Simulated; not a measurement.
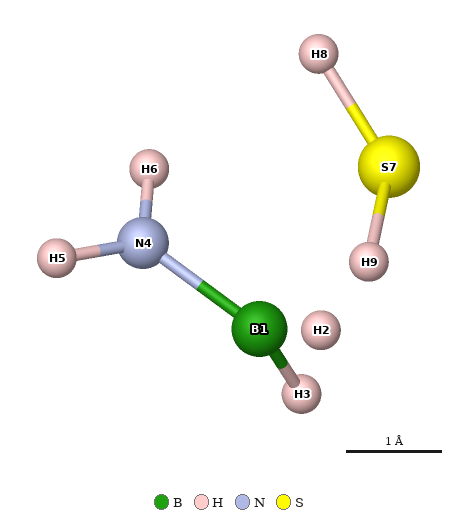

The input geometry (ball-and-stick view, seen at a tilt; atoms are numbered from 1 in the order of the input). Bond lengths as drawn: B–H 1.19 Å, B–N 1.55 Å, H–N 1.06 Å and H–S 1.40 to 1.55 Å.

## Run report: BNH$_{6}$S, geometry relaxation

- system: BNH$_{6}$S
- method: RKS PBE/6-31G*

The input holds or restrains some coordinates. It belongs to a series of runs on one base structure; here: pulled along the bonds that form and break, towards end A. Figures and captions count atoms from 1; the log counts them from 0 in places.

### Input file
```yaml
crystal:
  periodic: [false, false, false]
  atoms:
    - { symbol: B, position_ang: [0.0, 0.0, 0.0] }
    - { symbol: H, position_ang: [0.0, 0.0, 1.54] }
    - { symbol: H, position_ang: [1.0305, 0.0, -0.595] }
    - { symbol: "N", position_ang: [-1.3423, 0.0, -0.775] }
    - { symbol: H, position_ang: [-2.0112, -0.8164, -0.6764] }
    - { symbol: H, position_ang: [-1.5914, 0.8164, -1.4036] }
    - { symbol: S, position_ang: [-0.2739, 2.0601, 0.6906] }
    - { symbol: H, position_ang: [-1.575, 2.4834, 0.394] }
    - { symbol: H, position_ang: [-0.1153, 0.8675, 1.6662] }
basis:
  gaussian: { orbitals: "6-31G*" }
hamiltonian:
  xc: pbe
relax:
  f_tol: 0.15
  max_steps: 25
  restrain:
    - { distance: [0, 6], at: 3.09, k: 30.0 }
    - { distance: [8, 1], at: 1.86, k: 30.0 }
    - { distance: [0, 1], at: 1.19, k: 30.0 }
    - { distance: [8, 6], at: 1.4, k: 30.0 }
```

Launched with:
```bash
dft run input.yaml --threads 1 --pin off --max-ram 2048MiB --backend cpu --events-out ev --progress --plain --runs-dir out
```

### What the program printed
```
The last accepted step is kept in [file] (removed where the run ends without a failure and the disk answers)
Engine: dft, x86_64-unknown-linux-gnu
Functional definition: PBE
  parameter kappa = 0.804
  parameter beta = 0.06672455060314922
  exchange = pbe_x(kappa = kappa, mu = beta*pi^2/3)
  correlation = pbe_c(beta = beta)
811 factors; their error is unknown
mean field evaluation 1: about -13081.3234 eV, gradient 5.6e1 eV
mean field evaluation 2: about -13037.0280 eV, gradient 1.2e2 eV
mean field evaluation 4: about -13087.5293 eV, gradient 1.0e1 eV
mean field evaluation 8: about -13087.8447 eV, gradient 9.4e-2 eV
mean field evaluation 16: about -13087.7954 eV, gradient 1.4e-4 eV
mean field -13087.79544380 eV, -480.9676113333 hartree, gradient 1.7e-5 eV, S^2 0.000000; 0 other end points of the search recorded, 0 dependent functions left out
the calculation of the forces begins
reference -13087.79547104 eV, -480.9676123343 hartree; 17, 17 occupied and 44, 44 virtual orbitals, 811 factors
relax step   1: F+E_penalty+E_count = -13087.79544380 eV  Δ(F+E_penalty+E_count) = +0.000e0 eV  max|allowed force component| = 3.354e0 eV/Å  E_restraint = 28.60447049 eV  max|allowed force component, restraints' pulls added| = 3.318e1 eV/Å  Δτ_max = 0.0000 Å  (28 SCF iters, accepted)
  distance B 0 - S 6 = 2.1900 Å
  distance H 8 - H 1 = 0.8842 Å
  distance B 0 - H 1 = 1.5400 Å
  distance H 8 - S 6 = 1.5489 Å
these checks for a lower state are left out or cut short: starts, cluster_reference, orbital_swaps, neighbouring_geometries, increment
811 factors; their error is unknown
mean field -13088.70875524 eV, -481.0011749097 hartree, gradient 1.2e-5 eV, S^2 0.000000; 0 other end points of the search recorded, 0 dependent functions left out
the calculation of the forces begins
reference -13088.70878338 eV, -481.0011759439 hartree; 17, 17 occupied and 44, 44 virtual orbitals, 811 factors
relax step   2: F+E_penalty+E_count = -13088.70875524 eV  Δ(F+E_penalty+E_count) = -9.133e-1 eV  max|allowed force component| = 2.396e0 eV/Å  E_restraint = 12.71443647 eV  max|allowed force component, restraints' pulls added| = 2.205e1 eV/Å  Δτ_max = 0.1949 Å  (33 SCF iters, accepted)
  distance B 0 - S 6 = 2.4755 Å
  distance H 8 - H 1 = 1.2287 Å
  distance B 0 - H 1 = 1.4352 Å
  distance H 8 - S 6 = 1.5062 Å
these checks for a lower state are left out or cut short: starts, cluster_reference, orbital_swaps, neighbouring_geometries, increment
811 factors; their error is unknown
mean field evaluation 32: about -13089.4184 eV, gradient 1.1e-3 eV
mean field -13089.41839462 eV, -481.0272536758 hartree, gradient 1.0e-5 eV, S^2 0.000000; 0 other end points of the search recorded, 0 dependent functions left out
the calculation of the forces begins
reference -13089.41842279 eV, -481.0272547112 hartree; 17, 17 occupied and 44, 44 virtual orbitals, 811 factors
relax step   3: F+E_penalty+E_count = -13089.41839462 eV  Δ(F+E_penalty+E_count) = -7.096e-1 eV  max|allowed force component| = 2.499e0 eV/Å  E_restraint = 3.02827870 eV  max|allowed force component, restraints' pulls added| = 1.003e1 eV/Å  Δτ_max = 0.1983 Å  (33 SCF iters, accepted)
  distance B 0 - S 6 = 2.7536 Å
  distance H 8 - H 1 = 1.5857 Å
  distance B 0 - H 1 = 1.2991 Å
  distance H 8 - S 6 = 1.4391 Å
these checks for a lower state are left out or cut short: starts, cluster_reference, orbital_swaps, neighbouring_geometries, increment
811 factors; their error is unknown
mean field -13090.13190489 eV, -481.0534746945 hartree, gradient 9.7e-6 eV, S^2 0.000000; 0 other end points of the search recorded, 0 dependent functions left out
the calculation of the forces begins
reference -13090.13193325 eV, -481.0534757367 hartree; 17, 17 occupied and 44, 44 virtual orbitals, 811 factors
relax step   4: F+E_penalty+E_count = -13090.13190489 eV  Δ(F+E_penalty+E_count) = -7.135e-1 eV  max|allowed force component| = 2.175e0 eV/Å  E_restraint = 0.11270107 eV  max|allowed force component, restraints' pulls added| = 2.299e0 eV/Å  Δτ_max = 0.1943 Å  (33 SCF iters, accepted)
  distance B 0 - S 6 = 3.0044 Å
  distance H 8 - H 1 = 1.8554 Å
  distance B 0 - H 1 = 1.2024 Å
  distance H 8 - S 6 = 1.4038 Å
these checks for a lower state are left out or cut short: starts, cluster_reference, orbital_swaps, neighbouring_geometries, increment
811 factors; their error is unknown
mean field -13090.60530417 eV, -481.0708717974 hartree, gradient 8.9e-6 eV, S^2 0.000000; 0 other end points of the search recorded, 0 dependent functions left out
the calculation of the forces begins
reference -13090.60533361 eV, -481.0708728792 hartree; 17, 17 occupied and 44, 44 virtual orbitals, 811 factors
relax step   5: F+E_penalty+E_count = -13090.60530417 eV  Δ(F+E_penalty+E_count) = -4.734e-1 eV  max|allowed force component| = 1.807e0 eV/Å  E_restraint = 0.03459600 eV  max|allowed force component, restraints' pulls added| = 1.807e0 eV/Å  Δτ_max = 0.1945 Å  (34 SCF iters, accepted)
  distance B 0 - S 6 = 3.0832 Å
  distance H 8 - H 1 = 1.8990 Å
  distance B 0 - H 1 = 1.2138 Å
  distance H 8 - S 6 = 1.4131 Å
these checks for a lower state are left out or cut short: starts, cluster_reference, orbital_swaps, neighbouring_geometries, increment
811 factors; their error is unknown
mean field -13091.00780888 eV, -481.0856635727 hartree, gradient 1.7e-5 eV, S^2 0.000000; 0 other end points of the search recorded, 0 dependent functions left out
the calculation of the forces begins
reference -13091.00783821 eV, -481.0856646505 hartree; 17, 17 occupied and 44, 44 virtual orbitals, 811 factors
relax step   6: F+E_penalty+E_count = -13091.00780888 eV  Δ(F+E_penalty+E_count) = -4.025e-1 eV  max|allowed force component| = 1.051e0 eV/Å  E_restraint = 0.01417891 eV  max|allowed force component, restraints' pulls added| = 1.076e0 eV/Å  Δτ_max = 0.1949 Å  (27 SCF iters, accepted)
  distance B 0 - S 6 = 3.0899 Å
  distance H 8 - H 1 = 1.8863 Å
  distance B 0 - H 1 = 1.2027 Å
  distance H 8 - S 6 = 1.4097 Å
these checks for a lower state are left out or cut short: starts, cluster_reference, orbital_swaps, neighbouring_geometries, increment
811 factors; their error is unknown
mean field evaluation 64: about -13091.1685 eV, gradient 1.4e-5 eV
mean field -13091.16851764 eV, -481.0915695104 hartree, gradient 1.4e-5 eV, S^2 0.000000; 0 other end points of the search recorded, 0 dependent functions left out
the calculation of the forces begins
reference -13091.16854697 eV, -481.0915705885 hartree; 17, 17 occupied and 44, 44 virtual orbitals, 811 factors
relax step   7: F+E_penalty+E_count = -13091.16851764 eV  Δ(F+E_penalty+E_count) = -1.607e-1 eV  max|allowed force component| = 8.510e-1 eV/Å  E_restraint = 0.00559033 eV  max|allowed force component, restraints' pulls added| = 5.832e-1 eV/Å  Δτ_max = 0.2000 Å  (26 SCF iters, accepted)
  distance B 0 - S 6 = 3.0924 Å
  distance H 8 - H 1 = 1.8753 Å
  distance B 0 - H 1 = 1.2014 Å
  distance H 8 - S 6 = 1.3981 Å
these checks for a lower state are left out or cut short: starts, cluster_reference, orbital_swaps, neighbouring_geometries, increment
811 factors; their error is unknown
mean field -13091.21661707 eV, -481.0933371319 hartree, gradient 2.5e-5 eV, S^2 0.000000; 0 other end points of the search recorded, 0 dependent functions left out
the calculation of the forces begins
reference -13091.21664631 eV, -481.0933382064 hartree; 17, 17 occupied and 44, 44 virtual orbitals, 811 factors
relax step   8: F+E_penalty+E_count = -13091.21661707 eV  Δ(F+E_penalty+E_count) = -4.810e-2 eV  max|allowed force component| = 5.428e-1 eV/Å  E_restraint = 0.00725905 eV  max|allowed force component, restraints' pulls added| = 1.267e-1 eV/Å  Δτ_max = 0.1665 Å  (26 SCF iters, accepted)
```

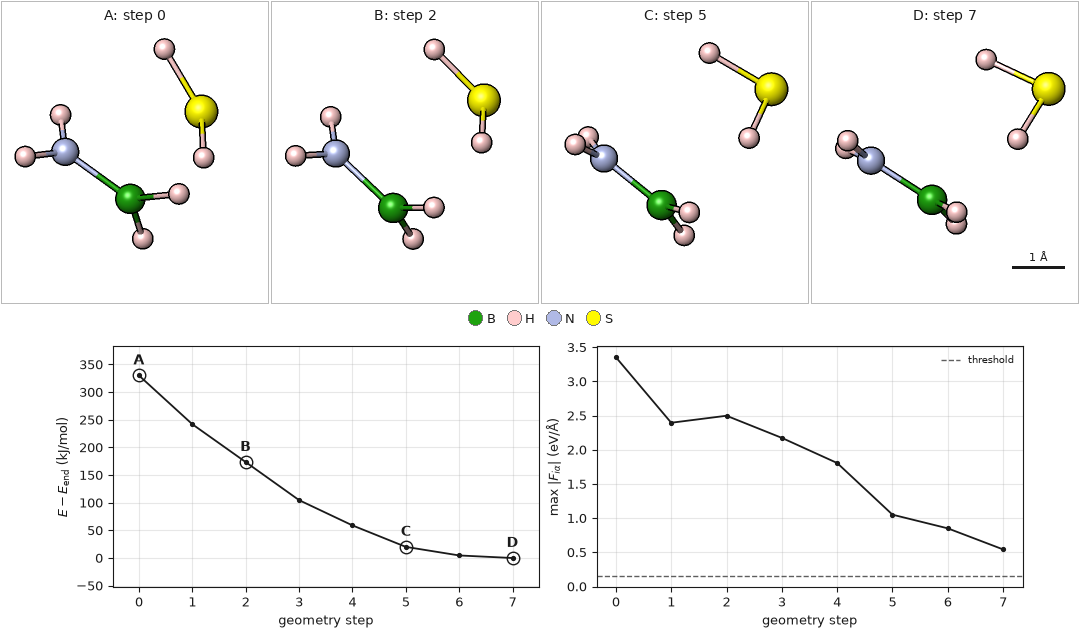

Frames of the restrained relaxation (ball-and-stick view, seen at a tilt) above the curves, on which the letters mark them (the first geometry is step 0 here and step 1 in the log).

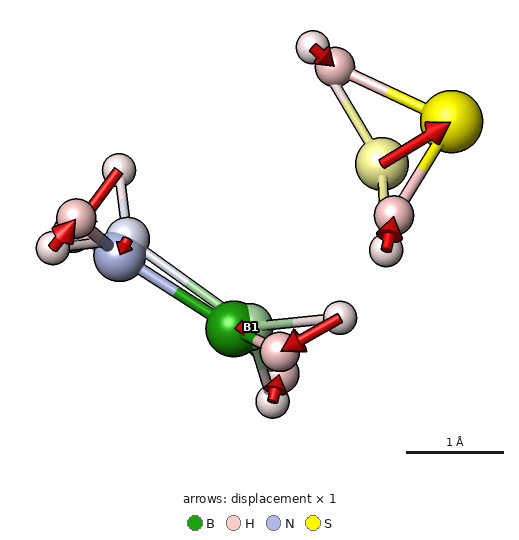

Start (faint) and end (solid) with the displacements as red arrows, at true length (ball-and-stick view, seen at a tilt). The two geometries are laid on each other by the best rigid fit. The atom that moves furthest after the best rigid fit is S7 (0.89 Å). By element the largest moves are S 0.89 Å, H 0.80 Å, N 0.20 Å, B 0.16 Å. Among the contacts that change: B1–H2 1.540 → 1.200 Å, S7–H9 1.549 → 1.383 Å, B1–N4 1.550 → 1.399 Å, N4–H5 1.060 → 1.017 Å. New bonds form: B1–H2 (1.54 → 1.20 Å). Among the angles that change: H8–S7–H9 117.5° → 91.7°, H5–N4–H6 120.0° → 113.3°, B1–N4–H6 120.0° → 123.6°. After 7 geometry steps the energy has fallen by 330.1 kJ/mol. The largest force component goes from 3.4 to 0.54 eV/Å. (Atoms are counted from 1 in the order of the input.)

```
  distance B 0 - S 6 = 3.1004 Å
  distance H 8 - H 1 = 1.8621 Å
  distance B 0 - H 1 = 1.1997 Å
  distance H 8 - S 6 = 1.3833 Å
811 factors; their error is unknown
mean field -13091.21661707 eV, -481.0933371319 hartree, gradient 2.4e-5 eV, S^2 0.000000; 1 other end points of the search recorded, 0 dependent functions left out
the calculation of the forces begins
reference -13091.21664631 eV, -481.0933382064 hartree; 17, 17 occupied and 44, 44 virtual orbitals, 811 factors
Total energy: -13091.21664631 eV, -481.0933382064 hartree
Atom 0 at    -0.085370    -0.109195    -0.072547 Å, force     0.142399    -0.239367    -0.391484 eV/Å
Atom 1 at    -0.067394    -0.507399     1.059024 Å, force    -0.011967    -0.172652     0.243936 eV/Å
Atom 2 at     0.915552     0.282397    -0.611760 Å, force    -0.032890     0.018778    -0.033882 eV/Å
Atom 3 at    -1.287409    -0.200983    -0.781896 Å, force    -0.021708     0.050862     0.049692 eV/Å
Atom 4 at    -2.148397    -0.556404    -0.372933 Å, force    -0.053138    -0.022815    -0.005646 eV/Å
Atom 5 at    -1.393200     0.094569    -1.749284 Å, force     0.014937    -0.010227    -0.062403 eV/Å
Atom 6 at    -0.285180     2.634934     1.356504 Å, force     0.000066    -0.156185     0.207803 eV/Å
Atom 7 at    -1.271624     2.502897     0.433080 Å, force    -0.001458    -0.011168     0.013671 eV/Å
Atom 8 at    -0.255578     1.270183     1.580612 Å, force    -0.036241     0.542774    -0.021686 eV/Å
Dipole moment:    -0.527437    -0.275097    -0.354169 e Å
```

### Trajectory as extended XYZ (Å, eV, eV/Å), 8 frames, from step=1 to step=8
```
9
Properties=species:S:1:pos:R:3:forces:R:3 step=1 energy=-13087.79544
B     0.0000    0.0000    0.0000   -3.2965   2.0580  -0.7938
H     0.0000    0.0000    1.5400    0.4686  -3.3545  -1.3067
H     1.0305    0.0000   -0.5950    0.6477  -0.4742   0.5898
N    -1.3423    0.0000   -0.7750    0.7906  -1.7082   1.3061
H    -2.0112   -0.8164   -0.6764    0.8487   1.4201  -0.6921
H    -1.5914    0.8164   -1.4036    0.2022  -1.4591   1.1746
S    -0.2739    2.0601    0.6906    0.5811   3.2864  -0.4889
H    -1.5750    2.4834    0.3940    0.6418  -0.7898   0.3017
H    -0.1153    0.8675    1.6662   -0.8842   1.0212  -0.0905
9
Properties=species:S:1:pos:R:3:forces:R:3 step=2 energy=-13088.70875
B    -0.0051   -0.1247    0.0077   -2.3960   1.8824  -0.1718
H     0.0221   -0.1671    1.4420   -0.0218  -1.5727  -2.0521
H     1.0345   -0.0068   -0.5879    0.2373  -0.1906   0.4492
N    -1.3359   -0.0153   -0.7640    1.0868  -1.0422   1.1501
H    -2.0085   -0.8086   -0.6832    0.3067   1.1269  -0.2705
H    -1.5860    0.8030   -1.3903    0.5376  -1.7012   0.8436
S    -0.2769    2.2198    0.7542    1.1314   1.1631   0.4430
H    -1.5792    2.4812    0.3949    0.1597  -0.7577   0.5709
H    -0.1436    1.0294    1.6673   -1.0417   1.0919  -0.9624
9
Properties=species:S:1:pos:R:3:forces:R:3 step=3 energy=-13089.41840
B    -0.0095   -0.2609    0.0145   -1.5029   2.4986  -0.9970
H     0.0351   -0.3160    1.3117   -0.2567  -1.3980  -1.4154
H     1.0324   -0.0057   -0.5825   -0.2209  -0.2560   0.4415
N    -1.3220   -0.0275   -0.7488    1.1532  -1.0342   1.1039
H    -2.0089   -0.7942   -0.6810   -0.1566   0.8691   0.0190
H    -1.5724    0.7782   -1.3843    0.8250  -1.6630   0.5336
S    -0.2712    2.3590    0.8207    0.8404   0.5256   0.6264
H    -1.5780    2.4682    0.4077    0.2369  -0.7121   0.6129
H    -0.1840    1.2100    1.6829   -0.9184   1.1699  -0.9249
9
Properties=species:S:1:pos:R:3:forces:R:3 step=4 energy=-13090.13191
B    -0.0003   -0.3148   -0.0304   -2.1746   2.0260  -1.1467
H     0.0164   -0.4201    1.1673   -0.1773  -1.3899   0.1837
H     0.9996   -0.0175   -0.5673    0.7500   0.1831  -0.3622
N    -1.2986   -0.0642   -0.7329    1.1031  -0.7799   0.7347
H    -2.0310   -0.7726   -0.6446   -0.2981   0.5842   0.3201
H    -1.5231    0.7005   -1.3996    0.7139  -1.1556   0.0308
S    -0.2511    2.5236    0.9219   -0.2409  -0.0320   0.3527
H    -1.5539    2.4320    0.4434    0.7048  -0.2877   0.5016
H    -0.2365    1.3442    1.6830   -0.3808   0.8517  -0.6148
9
Properties=species:S:1:pos:R:3:forces:R:3 step=5 energy=-13090.60530
B    -0.0499   -0.2500   -0.0303    0.7223   1.2424  -1.6815
H    -0.0479   -0.4968    1.1582   -0.0686  -0.8114  -0.1862
H     1.0972    0.0347   -0.6281   -1.8067  -0.2355   0.9553
N    -1.3044   -0.1010   -0.7431    0.8304  -0.5601   0.7235
H    -2.0979   -0.7195   -0.5394   -0.0042   0.6615   0.1894
H    -1.4583    0.5562   -1.5128    0.2930  -0.6715  -0.2006
S    -0.2506    2.6352    1.0380   -0.7130  -0.8694   0.2634
H    -1.5151    2.4134    0.4982    0.7137   0.1457   0.3155
H    -0.2519    1.3387    1.6002    0.0331   1.0983  -0.3789
9
Properties=species:S:1:pos:R:3:forces:R:3 step=6 energy=-13091.00781
B    -0.0404   -0.2075   -0.0501   -0.4684   0.4133  -0.9159
H    -0.0498   -0.5141    1.1129   -0.0912  -0.5963   0.0935
H     1.0106    0.0687   -0.5893   -0.2432   0.1443   0.0829
N    -1.2759   -0.1221   -0.7664    0.4123  -0.3706   0.5646
H    -2.1168   -0.6161   -0.4315    0.2506   0.6378  -0.1553
H    -1.3975    0.4153   -1.6330    0.1114  -0.6078   0.1266
S    -0.2686    2.6470    1.1105   -0.6025  -0.8031   0.1717
H    -1.5111    2.4294    0.5309    0.6318   0.1313   0.2888
H    -0.2291    1.3104    1.5568   -0.0010   1.0511  -0.2570
9
Properties=species:S:1:pos:R:3:forces:R:3 step=7 energy=-13091.16852
B    -0.0629   -0.1698   -0.0667   -0.0174   0.2672  -0.4256
H    -0.0665   -0.5161    1.0837   -0.0373  -0.4106   0.1450
H     0.9593    0.2017   -0.5878   -0.0987  -0.0438  -0.0361
N    -1.2802   -0.1471   -0.7702    0.0114  -0.2216   0.1418
H    -2.1363   -0.5563   -0.3845    0.1161   0.2569  -0.1582
H    -1.3819    0.2330   -1.7138    0.0263  -0.2447   0.1230
S    -0.2558    2.6380    1.2148   -0.4490  -0.5724   0.0855
H    -1.4140    2.4414    0.4937    0.4172   0.1179   0.2447
H    -0.2403    1.2863    1.5715    0.0313   0.8510  -0.1201
9
Properties=species:S:1:pos:R:3:forces:R:3 step=8 energy=-13091.21662
B    -0.0854   -0.1092   -0.0725    0.1424  -0.2394  -0.3915
H    -0.0674   -0.5074    1.0590   -0.0120  -0.1727   0.2439
H     0.9156    0.2824   -0.6118   -0.0329   0.0188  -0.0339
N    -1.2874   -0.2010   -0.7819   -0.0217   0.0509   0.0497
H    -2.1484   -0.5564   -0.3729   -0.0531  -0.0228  -0.0056
H    -1.3932    0.0946   -1.7493    0.0149  -0.0102  -0.0624
S    -0.2852    2.6349    1.3565    0.0001  -0.1562   0.2078
H    -1.2716    2.5029    0.4331   -0.0015  -0.0112   0.0137
H    -0.2556    1.2702    1.5806   -0.0362   0.5428  -0.0217
```

### Summary

```csv
quantity,value
outcome,converged under the restraints of the input
total energy,−13091.2166 eV
mean-field energy,−13091.2166 eV
"largest force (length of the vector) at the end, held atoms and coordinates included",0.544 eV/Å
hardware,"1 thread of Intel Xeon (Sapphire Rapids), 32 GiB of memory available, shared host"
wall time,10 s
peak memory,0.14 GiB
```
